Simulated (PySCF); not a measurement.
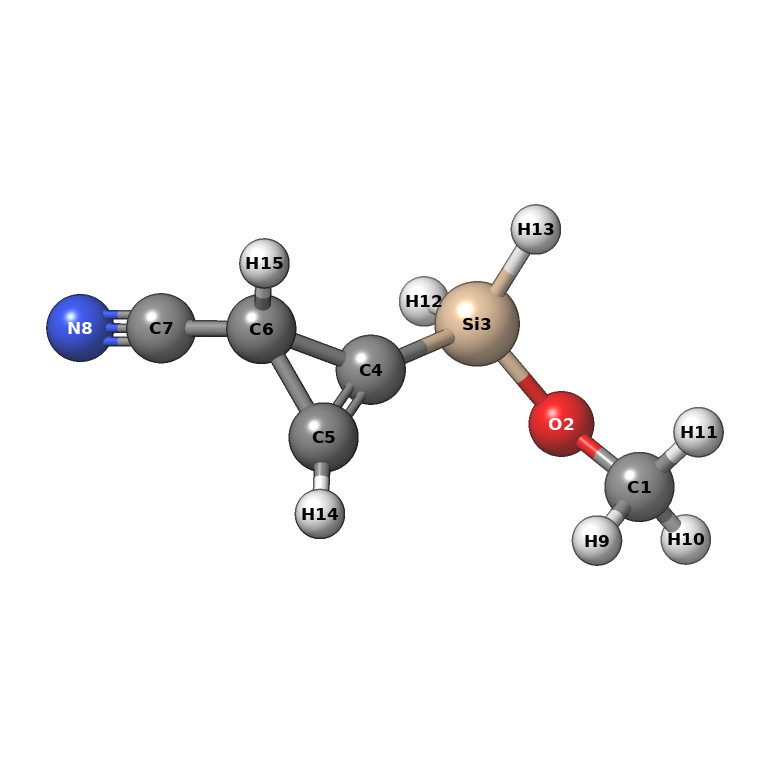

Computed geometry: GFN2-xTB optimisation. No frequency run is at hand to confirm it as a minimum. Properties computed with B3LYP/pcJ-1 indirect spin-spin coupling, non-relativistic, gas phase (PySCF 2.14.0). Isotopes: 13C, 1H, 15N, 17O, 29Si.

Give the spin–spin coupling constants of these pairs, with the number of bonds between them: O2/Si3, Si3/C4, Si3/H12, Si3/C5, Si3/H15, Si3/H11, Si3/H10.

```csv
pair,bonds apart,J (Hz)
"O2, Si3",1,−28.7
"Si3, C4",1,−77.1
"Si3, H12",1,−284.2
"Si3, C5",2,1.8
"Si3, H15",3,1.6
"Si3, H11",3,−2.2
"Si3, H10",3,−14.9
```

The geometry is semi-empirical. Around Si such bond lengths and angles can be off by a tenth of an ångström or more and by several degrees, and values that hang on the shape move with them.

Cost: the B3LYP/pcJ-1 indirect spin-spin coupling run behind this (15 atoms in its input) took 3 min of wall time on one thread of Arm Neoverse N1, with a peak memory of 1.2 GiB. The host was shared, so the time is rough.
